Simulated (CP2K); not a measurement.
# A workflow on C2H7BN2 (SMILES CC1NB1N)

Wanted: a structure relaxation (GFN2-xTB), then the harmonic vibrations of C2H7BN2. 

Program for the calculation: CP2K 2026.2.

2 further runs of the same task are left out: 2 set aside as unsound or not needed.

## (1) Starting point

C2H7BN2: 12 atoms, total charge 0, spin state singlet. As SMILES, `CC1NB1N`. Geometry: relaxed at GFN2-xTB. The run starts from this shape.

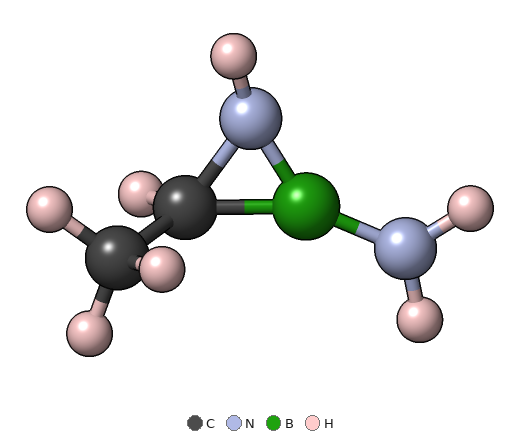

The structure, seen from a chosen angle (carbon dark grey, nitrogen light blue, boron green, hydrogen pink).

## (2) A structure relaxation at GFN2-xTB (run 1)

The input, run.inp:

```
&GLOBAL
    PROJECT_NAME run
    RUN_TYPE GEO_OPT
    PRINT_LEVEL LOW
&END

&FORCE_EVAL
    METHOD QUICKSTEP
    &DFT
        &QS
            METHOD XTB
            EPS_DEFAULT 1.0E-10
            &XTB
                GFN_TYPE TBLITE
                &TBLITE
                    METHOD GFN2
                &END
                CHECK_ATOMIC_CHARGES F
            &END
        &END
        ! cluster boundary conditions
        &POISSON
            PERIODIC NONE
            POISSON_SOLVER ANALYTIC
        &END
        ! SCF settings
        &SCF
            SCF_GUESS ATOMIC
            EPS_SCF 1.0E-07
            MAX_SCF 150
            ADDED_MOS 4
            &DIAGONALIZATION
                ALGORITHM STANDARD
            &END
            &MIXING
                METHOD DIRECT_P_MIXING
                ALPHA 0.4
            &END
            &SMEAR ON
                METHOD FERMI_DIRAC
                ELECTRONIC_TEMPERATURE [K] 300
            &END
        &END
        &PRINT
            &MOMENTS
                PERIODIC F
                REFERENCE COM
                MAX_MOMENT 1
            &END
            &MULLIKEN OFF
            &END
            &HIRSHFELD OFF
            &END
        &END
    &END
    ! structure
    &SUBSYS
        ! vacuum box
        &CELL
            ABC 15.8 15.9 16.1
            PERIODIC NONE
        &END
        &COORD
            C     -1.253970     0.675740     0.953320
            C     -0.057780     0.795230     0.023980
            N      1.206740     0.186340     0.454010
            B      0.631370    -0.426800    -0.626730
            N      0.761400    -1.468310    -1.532910
            H     -2.168770     0.925390     0.417970
            H     -1.162870     1.354180     1.803730
            H     -1.341760    -0.341280     1.331860
            H      0.055940     1.815980    -0.350420
            H      1.662640     0.207400     1.343850
            H      1.518500    -2.127670    -1.500950
            H      0.148550    -1.596200    -2.317720
        &END
        &TOPOLOGY
            &CENTER_COORDINATES
            &END
        &END
    &END
&END

! ionic moves
&MOTION
    &GEO_OPT
        OPTIMIZER BFGS
        MAX_ITER 100
        MAX_FORCE 1.0E-04
        RMS_FORCE 6.7E-05
    &END
    &PRINT
        &TRAJECTORY
            &EACH
                GEO_OPT 1
            &END
        &END
        &FORCES ON
            &EACH
                GEO_OPT 1
            &END
        &END
        &RESTART OFF
        &END
        &RESTART_HISTORY OFF
        &END
    &END
&END
```

Launch:

```
$ OMP_NUM_THREADS=1 cp2k.psmp -i run.inp -o run.out
```

The log of the run:

```text
CP2K| version string:                                       CP2K version 2026.2
[...]
 GLOBAL| Method name                                                        CP2K
[...]
 GLOBAL| Run type                                                        GEO_OPT
[...]
                             - Atoms:                                         12
[...]
                             - Spherical basis functions:                     27
[...]
 Number of electrons:                                                         28
[...]
  *** SCF run converged in    16 steps ***
[...]
 ENERGY| Total FORCE_EVAL ( QS ) energy [hartree]            -14.915987318275565
[...]
 OPT| Step number                                                              0
[...]
 OPT| Total energy [hartree]                                      -14.9159873183
[...]
 OPT| Step number                                                              8
[...]
 OPT| Total energy [hartree]                                      -14.9159915234
[...]
 OPT| Step number                                                              9
[...]
 OPT| Total energy [hartree]                                      -14.9159916835
[...]
 ***                    GEOMETRY OPTIMIZATION COMPLETED                      ***
[...]
  *** SCF run converged in     1 steps ***
[...]
  Fermi energy:                                                -0.15185440881691
[...]
 TB_DIPOLE| Moment [Debye]          0.28540412      -1.47905732      -1.16934668
 TB_DIPOLE| Derivative [a.u.]       0.00000000       0.00000000       0.00000000
 ENERGY| Total FORCE_EVAL ( QS ) energy [hartree]            -14.915991683545156
[...]
```

Run time: 0.54 s. Hardware: 1 thread of Arm Neoverse V1, shared host.

Step by step:

```
step  energy from the first frame kept (eV)  largest force (eV/Å)
   1                                 0.0000                0.0079
   2                                 0.0000                0.0081
   3                                 0.0000                0.0124
   4                                -0.0001                0.0123
   5                                -0.0001                0.0067
   6                                -0.0001                0.0058
   7                                -0.0001                0.0067
   8                                -0.0001                0.0062
   9                                -0.0001                0.0040
  10                                -0.0001                0.0040
```

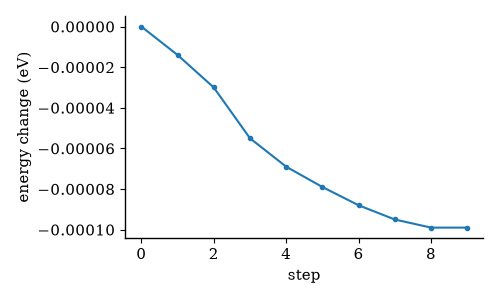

Energy along the run.

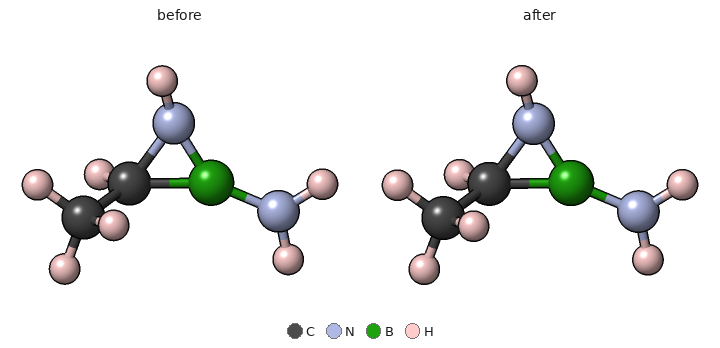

Before and after, at one scale.

After the run. Bond lengths: C1–C2 1.520 Å, C2–N3 1.467 Å, C2–B4 1.547 Å, N3–B4 1.368 Å, B4–N5 1.387 Å, C1–H6 1.089 Å, C1–H7 1.091 Å, C1–H8 1.089 Å, C2–H9 1.093 Å, N3–H10 1.000 Å, N5–H11 1.004 Å, N5–H12 1.004 Å. Some angles: C1–C2–N3 117.7°, C1–C2–B4 123.1°, N3–C2–B4 53.9°, C2–N3–B4 66.0°, C2–B4–N3 60.1°, C2–B4–N5 155.4°, N3–B4–N5 144.5°, C1–C2–H9 111.4°, N3–C2–H9 113.6°, B4–C2–H9 123.2°.

## (3) Vibrational wavenumbers at GFN2-xTB (run 2)

The input, calc.py:

```python
import numpy as np
from ase import Atoms
from ase.calculators.cp2k import CP2K
from ase.vibrations import Vibrations
from ase.thermochemistry import IdealGasThermo

atoms = Atoms(['C', 'C', 'N', 'B', 'N', 'H', 'H', 'H', 'H', 'H', 'H', 'H'],
              positions=[(6.897065, 8.780974, 9.259704),
                         (8.095135, 8.899385, 8.332506),
                         (9.356214, 8.287378, 8.765881),
                         (8.785624, 7.676954, 7.682546),
                         (8.915442, 6.637794, 6.773472),
                         (5.984345, 9.036497, 8.724114),
                         (6.989437, 9.454901, 10.113239),
                         (6.804317, 7.762769, 9.633388),
                         (8.210022, 9.920061, 7.958020),
                         (9.828842, 8.327124, 9.645890),
                         (9.668661, 5.974066, 6.805660),
                         (8.301667, 6.512236, 5.989510)])
atoms.set_cell([15.8, 15.9, 16.1])
atoms.center()
inp = """
&FORCE_EVAL
 METHOD QS
 &DFT
  &QS
   METHOD XTB
   EPS_DEFAULT 1.0E-10
   &XTB
    GFN_TYPE TBLITE
    &TBLITE
     METHOD GFN2
    &END TBLITE
    CHECK_ATOMIC_CHARGES F
   &END XTB
  &END QS
  &POISSON
   PERIODIC NONE
   POISSON_SOLVER ANALYTIC
  &END POISSON
  &SCF
   SCF_GUESS ATOMIC
   EPS_SCF 1.0E-08
   MAX_SCF 150
   ADDED_MOS 4
   &DIAGONALIZATION
    ALGORITHM STANDARD
   &END DIAGONALIZATION
   &MIXING
    METHOD DIRECT_P_MIXING
    ALPHA 0.4
   &END MIXING
   &SMEAR ON
    METHOD FERMI_DIRAC
    ELECTRONIC_TEMPERATURE [K] 300
   &END SMEAR
  &END SCF
  &PRINT
   &MOMENTS
    PERIODIC F
    REFERENCE COM
    MAX_MOMENT 1
   &END MOMENTS
   &MULLIKEN OFF
   &END MULLIKEN
   &HIRSHFELD OFF
   &END HIRSHFELD
  &END PRINT
 &END DFT
 &SUBSYS
 &END SUBSYS
&END FORCE_EVAL
"""
calculator = CP2K(command="cp2k.psmp -s", label="gas", inp=inp, basis_set=None, basis_set_file=None, potential_file=None, pseudo_potential=None, xc=None, cutoff=None, max_scf=None, charge=None, uks=False,
            force_eval_method=None, print_level="LOW", poisson_solver=None, stress_tensor=False)
atoms.calc = calculator
energy = atoms.get_potential_energy()
print(f"energy {energy:.6f} eV")
vib = Vibrations(atoms, delta=0.02)
vib.run()
vib.summary()
modes = vib.get_energies()[-30:]
thermo = IdealGasThermo(vib_energies=modes, potentialenergy=energy, atoms=atoms, geometry="nonlinear", symmetrynumber=1, spin=0, ignore_imag_modes=True)
thermo.get_gibbs_energy(temperature=200, pressure=101325.0)
```

Launch:

```
$ OMP_NUM_THREADS=1 python calc.py
```

The log of the run:

```text
energy -405.884775 eV
---------------------
  #    meV     cm^-1
---------------------
  0    2.8i     22.8i
  1    1.5i     12.3i
  2    1.2i      9.5i
  3    0.0       0.1
  4    0.0       0.4
  5    0.1       0.9
  6   17.3     139.3
  7   20.2     162.7
  8   28.0     225.5
  9   35.7     287.6
 10   46.8     377.7
 11   48.1     388.2
 12   56.6     456.5
 13   58.4     471.0
 14   86.9     701.2
 15  104.4     841.8
 16  112.3     905.8
 17  120.8     974.2
 18  123.1     992.5
 19  131.4    1059.5
 20  136.1    1097.8
 21  141.1    1138.3
 22  152.7    1231.8
 23  165.4    1333.8
 24  173.9    1402.8
 25  186.0    1500.5
 26  186.4    1503.6
 27  187.5    1512.2
 28  213.8    1724.3
 29  360.5    2907.3
 30  369.3    2979.0
 31  374.2    3018.1
 32  374.9    3024.1
 33  434.5    3504.3
 34  436.8    3523.4
 35  439.5    3544.7
---------------------
Zero-point energy: 2.661 eV
Enthalpy components at T = 200.00 K:
===============================
Enthalpy components at T = 200.00 K:
===============================
E_pot               -405.885 eV
E_ZPE                  2.661 eV
Cv_trans (0->T)        0.026 eV
Cv_rot (0->T)          0.026 eV
Cv_vib (0->T)          0.043 eV
-------------------------------
U                   -403.129 eV
===============================
(C_v -> C_p)           0.017 eV
-------------------------------
H                   -403.111 eV
===============================

Entropy components at T = 200.00 K and P = 101325.0 Pa:
=================================================
{"":15s}{"S":13s}     {"T*S:13s}
S_trans (1 bar)    0.0015912 eV/K        0.318 eV
S_rot              0.0010536 eV/K        0.211 eV
S_elec             0.0000000 eV/K        0.000 eV
S_vib              0.0003368 eV/K        0.067 eV
S (1 bar -> P)    -0.0000011 eV/K       -0.000 eV
-------------------------------------------------
S                  0.0029805 eV/K        0.596 eV
=================================================

Free energy components at T = 200.00 K and P = 101325.0 Pa:
=======================
    H       -403.111 eV
 -T*S         -0.596 eV
-----------------------
    G       -403.707 eV
=======================
```

gas.out:

```text
CP2K| version string:                                       CP2K version 2026.2
 CP2K| Input file name                                                   gas.inp

[... 115 lines left out ...]
  Fermi energy:                                                -0.15185443342596
[... 52 lines left out ...]
 TB_DIPOLE| Dipole type                                             non-periodic
[... 51 lines left out ...]
 TB_DIPOLE| Moment [Debye]          0.30015978      -1.48121943      -1.16833316
[... 78 lines left out ...]
  *** SCF run converged in    12 steps ***
[... 51 lines left out ...]
  Electrostatic energy:                                         0.06151182250188
[... 51 lines left out ...]
  Electronic entropic energy:                                  -0.00000000000000
[... 52 lines left out ...]
  Total energy (extrapolated to T->0):                        -14.91568558330739
[... 1 line left out ...]
 TB_DIPOLE| Dipole type                                             non-periodic
 TB_DIPOLE| Ref. Point [Bohr]      15.85562293      15.19447273      15.44319091
 TB_DIPOLE| Moment [a.u.]           0.09298096      -0.57695779      -0.45272715
 TB_DIPOLE| Moment [Debye]          0.23633401      -1.46648029      -1.15071753
 TB_DIPOLE| Derivative [a.u.]       0.00000000       0.00000000       0.00000000

 ENERGY| Total FORCE_EVAL ( QS ) energy [hartree]            -14.915685583307392

 Extrapolation method: ASPC

 Number of electrons:                                                         28
 Number of occupied orbitals:                                                 14
 Number of molecular orbitals:                                                27

 Number of orbital functions:                                                 27
 Number of independent orbital functions:                                     27

 SCF WAVEFUNCTION OPTIMIZATION

  Step     Update method      Time    Convergence         Total energy    Change
  ------------------------------------------------------------------------------
     1 TBLite/Diag 0.40E+00    0.0     0.03410076       -14.9156240406 -1.49E+01
     2 TBLite/Diag 0.40E+00    0.0     0.00489957       -14.9156809136 -5.69E-05
```

It took 3.9 s on 1 thread of Arm Neoverse V1, shared host.

## (4) Results

| quantity | value |
| --- | --- |
| run 1, GFN2-xTB: total energy at the end | -14.91599 Eh |
| run 1, GFN2-xTB: dipole moment (from atomic charges alone) | 1.91 D |
| run 2, GFN2-xTB: lowest harmonic wavenumber | 139 cm⁻¹ |
| run 2, GFN2-xTB: highest harmonic wavenumber | 3545 cm⁻¹ |
| run 2, GFN2-xTB: zero-point energy | 256.7 kJ/mol |
| run 2, GFN2-xTB: ideal-gas entropy at 200 K (symmetry number 1 as used) | 68.7 cal/(mol K) |

**Reading.** The dipole (run 1, GFN2-xTB) comes from point charges on the atoms alone, without atomic dipoles, so it is partial. The optimisation (run 1, GFN2-xTB) took 9 steps and changed the energy by -0.000 eV. All 30 modes (run 2, GFN2-xTB) are real, so the shape is a minimum at this level.
